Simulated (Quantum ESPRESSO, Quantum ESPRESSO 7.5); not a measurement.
## 1T-SnI2, 1 layer: vacuum convergence

Wanted: the cheapest sound input for 1T-SnI2, 1 layer, from a series that sets result against time.

Program: Quantum ESPRESSO 7.5. Level of theory: plane-wave DFT, PBE, SG15 norm-conserving pseudopotentials. Results are calculated unless marked as measured.

### 1. The starting structure

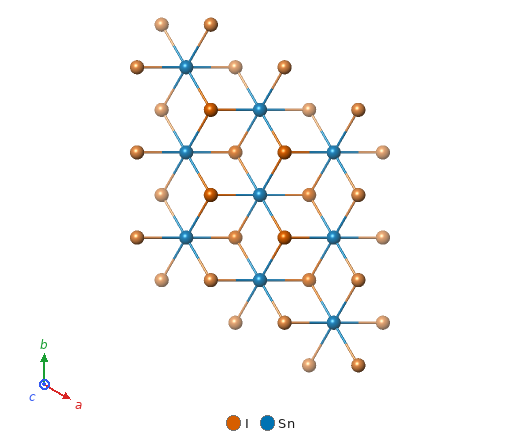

The starting structure, seen from above (iodine orange, tin blue). 2×2×1 cells are drawn. Some periodic images of atoms are drawn too.

The cell holds 3 atoms: 2 I and 1 Sn. Its edges and angles: a = 4.590 Å, b = 4.590 Å, c = 25.789 Å, α = 90.0°, β = 90.0°, γ = 120.0°. It derives from SnI2. Vacuum lies along c.

This sheet is a model structure: its symmetry is held, and its stability is not tested here.

### 2. Self-consistent run: 24 Å of vacuum

The first run is the reference of the series.

c0.in reads:

```
&control
  prefix = 'c0'
  outdir = './out'
  pseudo_dir = './pseudo'
  calculation = 'scf'
  tprnfor = .true.
/
&system
  ibrav = 0
  nat = 3
  ntyp = 2
  ecutwfc = 60
  ecutrho = 240
  occupations = 'smearing'
  smearing = 'fd'
  degauss = 0.004
/
&electrons
  conv_thr = 1e-07
  mixing_beta = 0.4
  electron_maxstep = 120
  mixing_mode = 'local-TF'
/
ATOMIC_SPECIES
  I   126.9045  I_ONCV_PBE-1.2.upf
  Sn  118.7100  Sn_ONCV_PBE-1.2.upf
CELL_PARAMETERS angstrom
  4.59000000000000 0.00000000000000 0.00000000000000
  -2.29500000000000 3.97505660337057 0.00000000000000
  0.00000000000000 0.00000000000000 25.78885438199983
ATOMIC_POSITIONS crystal
  I   0.666666666667 0.333333333333 0.465317296466
  Sn  0.000000000000 0.000000000000 0.500000000000
  I   0.333333333333 0.666666666667 0.534682703534
K_POINTS automatic
  6 6 1 0 0 0
```

Run with:

```bash
$ OMP_NUM_THREADS=1 mpirun -n 4 pw.x -nk 2 -in c0.in > c0.out
```

Output:

```text
Program PWSCF v.7.5 starts
[citation notice left out]

     Parallel version (MPI & OpenMP), running on       4 processor cores
     Number of MPI processes:                 4
     Threads/MPI process:                     1

     MPI processes distributed on     1 nodes
[...]
Current dimensions of program PWSCF are:
     Max number of different atomic species (ntypx) = 10
     Max number of k-points (npk) =  40000
     Max angular momentum in pseudopotentials (lmaxx) =  4
     Message from routine setup:
     using ibrav=0 with symmetry is DISCOURAGED, use correct ibrav instead

     K-points division:     npool     =       2
     R & G space division:  proc/nbgrp/npool/nimage =       2
     Subspace diagonalization in iterative solution of the eigenvalue problem:
     a serial algorithm will be used

     Parallelization info
     --------------------
     sticks:   dense  smooth     PW     G-vecs:    dense   smooth      PW
     Min         626     626    174                99654    99654   14922
     Max         635     635    175                99655    99655   14941
     Sum        1261    1261    349               199309   199309   29863

     Using Slab Decomposition

     bravais-lattice index     =            0
     lattice parameter (alat)  =       8.6738  a.u.
     unit-cell volume          =    3175.2992 (a.u.)^3
     number of atoms/cell      =            3
     number of atomic types    =            2
     number of electrons       =        48.00
     number of Kohn-Sham states=           29
     kinetic-energy cutoff     =      60.0000  Ry
     charge density cutoff     =     240.0000  Ry
     scf convergence threshold =      1.0E-07
     mixing beta               =       0.4000
     number of iterations used =            8  local-TF  mixing
     Exchange-correlation= PBE
                           (   1   4   3   4   0   0   0)

     celldm(1)=   8.673843  celldm(2)=   0.000000  celldm(3)=   0.000000
     celldm(4)=   0.000000  celldm(5)=   0.000000  celldm(6)=   0.000000

     crystal axes: (cart. coord. in units of alat)
               a(1) = (   1.000000   0.000000   0.000000 )
               a(2) = (  -0.500000   0.866025   0.000000 )
               a(3) = (   0.000000   0.000000   5.618487 )

     reciprocal axes: (cart. coord. in units 2 pi/alat)
               b(1) = (  1.000000  0.577350 -0.000000 )
               b(2) = (  0.000000  1.154701  0.000000 )
               b(3) = (  0.000000 -0.000000  0.177984 )

     PseudoPot. # 1 for I  read from file:
     ./pseudo/I_ONCV_PBE-1.2.upf
     Pseudo is Norm-conserving, Zval = 17.0
     Generated using ONCVPSP code by D. R. Hamann
     Using radial grid of  602 points,  6 beta functions with:
                l(1) =   0
                l(2) =   0
                l(3) =   1
                l(4) =   1
                l(5) =   2
                l(6) =   2

     PseudoPot. # 2 for Sn read from file:
     ./pseudo/Sn_ONCV_PBE-1.2.upf
     Pseudo is Norm-conserving, Zval = 14.0
     Generated using ONCVPSP code by D. R. Hamann
     Using radial grid of  602 points,  6 beta functions with:
                l(1) =   0
                l(2) =   0
                l(3) =   1
                l(4) =   1
                l(5) =   2
                l(6) =   2

     atomic species   valence    mass     pseudopotential
     I                17.00   126.90450     I ( 1.00)
     Sn               14.00   118.71000     Sn( 1.00)

     12 Sym. Ops., with inversion, found

   Cartesian axes

     site n.     atom                  positions (alat units)
         1        I      tau(   1) = (   0.5000000   0.2886751   2.6143791  )
         2        Sn     tau(   2) = (   0.0000000   0.0000000   2.8092434  )
         3        I      tau(   3) = (  -0.0000000   0.5773503   3.0041077  )

     number of k points=     7  Fermi-Dirac smearing, width (Ry)=  0.0040
                       cart. coord. in units 2pi/alat
        k(    1) = (   0.0000000   0.0000000   0.0000000), wk =   0.0555556
        k(    2) = (   0.0000000   0.1924501   0.0000000), wk =   0.3333333
        k(    3) = (   0.0000000   0.3849002   0.0000000), wk =   0.3333333
        k(    4) = (   0.0000000  -0.5773503   0.0000000), wk =   0.1666667
        k(    5) = (   0.1666667   0.2886751   0.0000000), wk =   0.3333333
        k(    6) = (   0.1666667   0.4811252   0.0000000), wk =   0.6666667
        k(    7) = (   0.3333333   0.5773503   0.0000000), wk =   0.1111111

     Dense  grid:   199309 G-vectors     FFT dimensions: (  45,  45, 243)

     Estimated max dynamical RAM per process >     144.71 MB

     Estimated total dynamical RAM >     530.16 MB

     Initial potential from superposition of free atoms

     starting charge      47.8644, renormalised to      48.0000

     negative rho (up, down):  4.754E-04 0.000E+00
     Starting wfcs are random

     total cpu time spent up to now is        1.6 secs

     per-process dynamical memory:    82.5 Mb

     Self-consistent Calculation

     iteration #  1     ecut=    60.00 Ry     beta= 0.40
     Davidson diagonalization with overlap
     ethr =  1.00E-02,  avg # of iterations = 11.7

     Threshold (ethr) on eigenvalues was too large:
     Diagonalizing with lowered threshold

     Davidson diagonalization with overlap
     ethr =  4.16E-05,  avg # of iterations = 10.0

     negative rho (up, down):  9.290E-04 0.000E+00

     total cpu time spent up to now is       17.0 secs

     total energy              =    -517.85321374 Ry
     estimated scf accuracy    <       0.01275861 Ry

     iteration #  2     ecut=    60.00 Ry     beta= 0.40
[...]
negative rho (up, down):  3.475E-03 0.000E+00

[...]
total energy              =    -517.85181467 Ry
     estimated scf accuracy    <       0.00690039 Ry

     iteration #  3     ecut=    60.00 Ry     beta= 0.40
[...]
negative rho (up, down):  3.441E-03 0.000E+00

[...]
total energy              =    -517.85259993 Ry
     estimated scf accuracy    <       0.00013054 Ry

     iteration #  4     ecut=    60.00 Ry     beta= 0.40
[...]
c_bands:  1 eigenvalues not converged
[...]
negative rho (up, down):  3.297E-03 0.000E+00

[...]
total energy              =    -517.85260968 Ry
     estimated scf accuracy    <       0.00006845 Ry

     iteration #  5     ecut=    60.00 Ry     beta= 0.40
[...]
negative rho (up, down):  3.106E-03 0.000E+00

[...]
total energy              =    -517.85260270 Ry
     estimated scf accuracy    <       0.00002955 Ry

     iteration #  6     ecut=    60.00 Ry     beta= 0.40
[...]
negative rho (up, down):  2.189E-03 0.000E+00

[...]
total energy              =    -517.85259787 Ry
     estimated scf accuracy    <       0.00001867 Ry

     iteration #  7     ecut=    60.00 Ry     beta= 0.40
[...]
negative rho (up, down):  1.377E-03 0.000E+00

[...]
total energy              =    -517.85257670 Ry
     estimated scf accuracy    <       0.00000579 Ry

     iteration #  8     ecut=    60.00 Ry     beta= 0.40
[...]
negative rho (up, down):  5.917E-04 0.000E+00

[...]
total energy              =    -517.85257373 Ry
     estimated scf accuracy    <       0.00000294 Ry

     iteration #  9     ecut=    60.00 Ry     beta= 0.40
[...]
negative rho (up, down):  9.594E-05 0.000E+00

[...]
total energy              =    -517.85256811 Ry
     estimated scf accuracy    <       0.00000061 Ry

     iteration # 10     ecut=    60.00 Ry     beta= 0.40
[...]
End of self-consistent calculation

          k = 0.0000 0.0000 0.0000 ( 25057 PWs)   bands (ev):

   -47.0779 -47.0779 -47.0766 -47.0766 -46.9872 -46.9872 -46.9721 -46.9721
   -46.9467 -46.9397 -23.1036 -23.1036 -23.0469 -23.0028 -23.0028 -16.8930
   -13.9565  -6.5161  -5.6381  -5.6381  -5.3127  -5.3127  -4.3529  -3.9533
     0.1393   1.0676   1.0676   2.4292   2.5241

          k = 0.0000 0.1925 0.0000 ( 24957 PWs)   bands (ev):

   -47.0791 -47.0789 -47.0755 -47.0753 -46.9875 -46.9866 -46.9731 -46.9720
   -46.9463 -46.9400 -23.1105 -23.0994 -23.0403 -23.0042 -23.0031 -16.7011
   -14.0240  -8.0236  -6.6120  -6.3025  -4.7696  -4.2525  -3.4980  -2.7965
    -0.0467   0.8129   1.2277   2.6953   2.9299

          k = 0.0000 0.3849 0.0000 ( 24876 PWs)   bands (ev):

   -47.0801 -47.0798 -47.0739 -47.0738 -46.9881 -46.9850 -46.9754 -46.9717
   -46.9451 -46.9410 -23.1254 -23.0911 -23.0270 -23.0067 -23.0034 -16.1686
   -14.3393  -9.5461  -7.3638  -6.6294  -4.6535  -3.4265  -3.2377  -1.6384
     0.2305   2.0629   2.3284   3.4210   3.6809

          k = 0.0000-0.5774 0.0000 ( 24884 PWs)   bands (ev):

   -47.0805 -47.0802 -47.0733 -47.0732 -46.9884 -46.9839 -46.9769 -46.9715
   -46.9442 -46.9418 -23.1331 -23.0871 -23.0207 -23.0075 -23.0035 -15.6793
   -14.7488 -10.0654  -7.6269  -6.6984  -4.6135  -3.5772  -3.1812  -0.9970
     0.6165   3.0723   3.2569   3.8219   4.6415

          k = 0.1667 0.2887 0.0000 ( 24897 PWs)   bands (ev):

   -47.0806 -47.0787 -47.0753 -47.0734 -46.9881 -46.9853 -46.9749 -46.9717
   -46.9454 -46.9407 -23.1179 -23.0969 -23.0303 -23.0059 -23.0035 -16.3332
   -14.2123  -9.3181  -7.4145  -6.0851  -4.5030  -4.0943  -3.1611  -1.8550
     0.3830   1.5374   1.6178   3.2042   3.5105

          k = 0.1667 0.4811 0.0000 ( 24929 PWs)   bands (ev):

   -47.0816 -47.0785 -47.0750 -47.0721 -46.9887 -46.9833 -46.9774 -46.9713
   -46.9442 -46.9418 -23.1246 -23.0951 -23.0211 -23.0071 -23.0042 -15.7166
   -14.6620 -10.3325  -7.4242  -6.5477  -4.3988  -3.8436  -3.0008  -1.4237
     1.1459   2.1011   3.3605   3.4648   4.1017

[...]
the Fermi energy is    -0.5410 ev

!    total energy              =    -517.85256404 Ry
     estimated scf accuracy    <       0.00000004 Ry
     smearing contrib. (-TS)   =      -0.00000299 Ry
     internal energy E=F+TS    =    -517.85256105 Ry

     The total energy is F=E-TS. E is the sum of the following terms:
     one-electron contribution =   -2968.36974575 Ry
     hartree contribution      =    1471.70686880 Ry
     xc contribution           =     -54.53939786 Ry
     ewald contribution        =    1033.34971376 Ry

     convergence has been achieved in  10 iterations

     Forces acting on atoms (cartesian axes, Ry/au):

     atom    1 type  1   force =    -0.00000000   -0.00000000   -0.16520661
     atom    2 type  2   force =     0.00000000   -0.00000000    0.00000000
     atom    3 type  1   force =     0.00000000    0.00000000    0.16520661

     Total force =     0.233637     Total SCF correction =     0.000778

[...]
=------------------------------------------------------------------------------=
   JOB DONE.
=------------------------------------------------------------------------------=
```

Elapsed: 56 s, on 4 MPI ranks of Intel Xeon Platinum 8375C at 2.90GHz (Ice Lake), shared host; peak memory 0.65 GiB.

This step gave:

```
free energy                          : -7045.7431 eV
Fermi energy                         : -0.541 eV
valence top, on the run's zero       : -0.9970 eV
conduction bottom, on the run's zero : -0.04668 eV
gap by band count                    : 0.9503 eV
```

The program's own clock; routines nest. Time by routine:

```tsv
routine	wall time (s)	calls
PWSCF	55.42	1
electrons	53.57	1
c_bands	36.8	11
cegterg	33.95	44
h_psi	29.8	359
vloc_psi	27.58	359
fftw	27.19	9648
mix_rho	10.7	11
ffts	5.07	1118
sum_band	4.77	11
init_run	1.53	1
calbec	1.21	375
wfcinit	1.14	1
h_psi:calbec	1.11	359
```

The run needed 10 iterations to bring the estimated error under 1e-07 Ry; the largest force on any atom, held or free, is 4.25 eV/Å, so this geometry is far from relaxed and its levels are not those of the real material.

### 3. Electrostatic potential

The vacuum level is read from the electrostatic potential (plot_num = 11), averaged over planes.

c0.pot.in reads:

```
&inputpp
  prefix = 'c0'
  outdir = './out'
  filplot = 'c0.pot.dat'
  plot_num = 11
/
```

Run with:

```bash
$ OMP_NUM_THREADS=1 mpirun -n 4 pp.x -in c0.pot.in > c0.pot.out
```

Output:

```text
[banner, memory and clock lines left out]
Program POST-PROC v.7.5 starts

          URL

     ./out/c0.save/

     IMPORTANT: XC functional enforced from input :
     Exchange-correlation= PBE
                           (   1   4   3   4   0   0   0)
     Any further DFT definition will be discarded
     Please, verify this is what you really want

     Calling punch_plot, plot_num =  11
     Writing data to file  c0.pot.dat
     Message from routine chdens:
     namelist plot not found or invalid, exiting
```

Wall time 1.2 s (4 MPI ranks); peak memory 0.08 GiB; 4 s of CPU time.

Read from the output:

| Property | Result |
| --- | --- |
| potential in the middle of the vacuum, over the valence top | 4.130 eV |

Electrostatic potential energy of an electron; zero at the highest filled level of the SCF mesh. The potential energy, planar mean by z:

```tsv
z (Å)	potential energy, planar mean (eV)
0	4.13
2	4.13
4	4.13
6	4.13
8	4.13
10	3.98
12	-13.7
14	-10.9
16	4.05
18	4.13
20	4.13
22	4.13
24	4.13
```

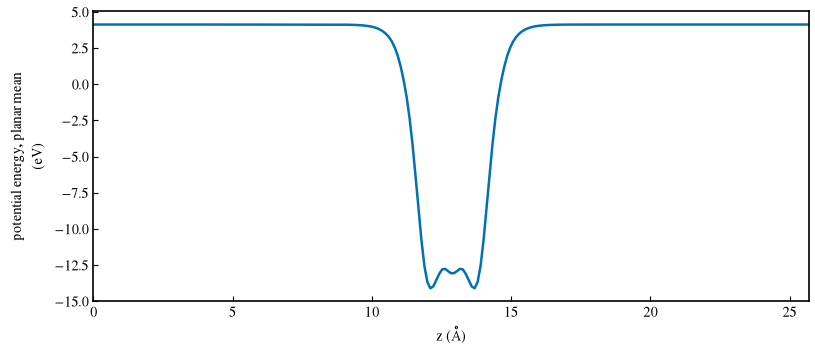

Potential energy, planar mean against z.

Inside the slab this potential holds the local part of the pseudopotentials, which can be repulsive at the nuclei; only its value in the vacuum has a meaning of its own.

### 4. SCF with pw.x: 18 Å of vacuum

c2.in is the input of step 2 with these lines changed:

```diff
@@ -1,3 +1,3 @@
 &control
-  prefix = 'c0'
+  prefix = 'c2'
   outdir = './out'
@@ -29,7 +29,7 @@
   -2.29500000000000 3.97505660337057 0.00000000000000
-  0.00000000000000 0.00000000000000 25.78885438199983
+  0.00000000000000 0.00000000000000 19.78885438199983
 ATOMIC_POSITIONS crystal
-  I   0.666666666667 0.333333333333 0.465317296466
+  I   0.666666666667 0.333333333333 0.454801466839
   Sn  0.000000000000 0.000000000000 0.500000000000
-  I   0.333333333333 0.666666666667 0.534682703534
+  I   0.333333333333 0.666666666667 0.545198533161
 K_POINTS automatic
```

Run with:

```bash
$ OMP_NUM_THREADS=1 mpirun -n 4 pw.x -nk 2 -in c2.in > c2.out
```

Output:

```text
[banner, memory and clock lines left out]
Program PWSCF v.7.5 starts
[...]
Message from routine setup:
[...]
number of electrons       =        48.00
     number of Kohn-Sham states=           29
     kinetic-energy cutoff     =      60.0000  Ry
     charge density cutoff     =     240.0000  Ry
[...]
number of k points=     7  Fermi-Dirac smearing, width (Ry)=  0.0040
[...]
Dense  grid:   152969 G-vectors     FFT dimensions: (  45,  45, 192)
[...]
negative rho (up, down):  4.456E-04 0.000E+00
     Starting wfcs are random
[...]
negative rho (up, down):  8.606E-04 0.000E+00
[...]
estimated scf accuracy    <       0.01266877 Ry
[...]
negative rho (up, down):  3.238E-03 0.000E+00
[...]
estimated scf accuracy    <       0.00691738 Ry
[...]
negative rho (up, down):  3.114E-03 0.000E+00
[...]
estimated scf accuracy    <       0.00012802 Ry
[...]
negative rho (up, down):  2.896E-03 0.000E+00
[...]
estimated scf accuracy    <       0.00005942 Ry
[...]
negative rho (up, down):  2.532E-03 0.000E+00
[...]
estimated scf accuracy    <       0.00002487 Ry
[...]
negative rho (up, down):  1.392E-03 0.000E+00
[...]
estimated scf accuracy    <       0.00001341 Ry
[...]
negative rho (up, down):  5.961E-04 0.000E+00
[...]
estimated scf accuracy    <       0.00000226 Ry
[...]
negative rho (up, down):  2.006E-04 0.000E+00
[...]
estimated scf accuracy    <       0.00000078 Ry
[...]
negative rho (up, down):  3.810E-05 0.000E+00
[...]
estimated scf accuracy    <       0.00000011 Ry
[...]
the Fermi energy is     0.4095 ev
!    total energy              =    -517.85254345 Ry
     estimated scf accuracy    <          7.6E-09 Ry
     smearing contrib. (-TS)   =      -0.00000299 Ry
     internal energy E=F+TS    =    -517.85254046 Ry
[...]
one-electron contribution =   -2143.18343672 Ry
     hartree contribution      =    1060.78888619 Ry
     xc contribution           =     -54.53936158 Ry
     ewald contribution        =     619.08137165 Ry
     convergence has been achieved in  10 iterations
[...]
Total force =     0.233885     Total SCF correction =     0.000354
[...]
```

Run time: 47 s. Hardware: 4 MPI ranks; peak memory 0.55 GiB; 3.1 min of CPU time.

Numbers from this step:

| Item | Value |
| --- | --- |
| free energy | -7045.7428 eV |
| Fermi energy | 0.4095 eV |
| valence top, on the run's zero | -0.04655 eV |
| conduction bottom, on the run's zero | 0.9038 eV |
| gap by band count | 0.9504 eV |

The program's own clock; routines nest. Time by routine:

```tsv
routine	wall time (s)	calls
PWSCF	46.59	1
electrons	45.08	1
c_bands	30.93	11
cegterg	28.51	44
h_psi	25.09	306
fftw	23.72	9512
vloc_psi	23.35	306
mix_rho	8.35	11
sum_band	4.82	11
ffts	3.93	1118
init_run	1.29	1
calbec	0.96	322
v_of_rho	0.9	11
h_psi:calbec	0.88	306
```

### 5. Electrostatic potential

c2.pot.in reads:

```
&inputpp
  prefix = 'c2'
  outdir = './out'
  filplot = 'c2.pot.dat'
  plot_num = 11
/
```

Run with:

```bash
$ OMP_NUM_THREADS=1 mpirun -n 4 pp.x -in c2.pot.in > c2.pot.out
```

The job ended after 1.4 s (4 MPI ranks; peak memory 0.13 GiB; 5 s of CPU time).

Counted from each run's own zero (the valence top), the vacuum level differs from the first run's by -0 meV.

(Part 1 of 2 ends here.)

[Logs are printed without paths, hosts, clocks, repeated set-up lines and the standing remarks that a program may print on its own settings, such as how far it seeks lower states.]

[Hosts, paths, dates, database ids (printed as entryN), source tags and the programs' standing remarks are cut or masked in the printed files.]

[Maps of the electrostatic potential energy from the unnamed code leave out the sawtooth potential of an applied field or a dipole correction, so their vacuum need not be flat; planar profiles and work functions include it.]
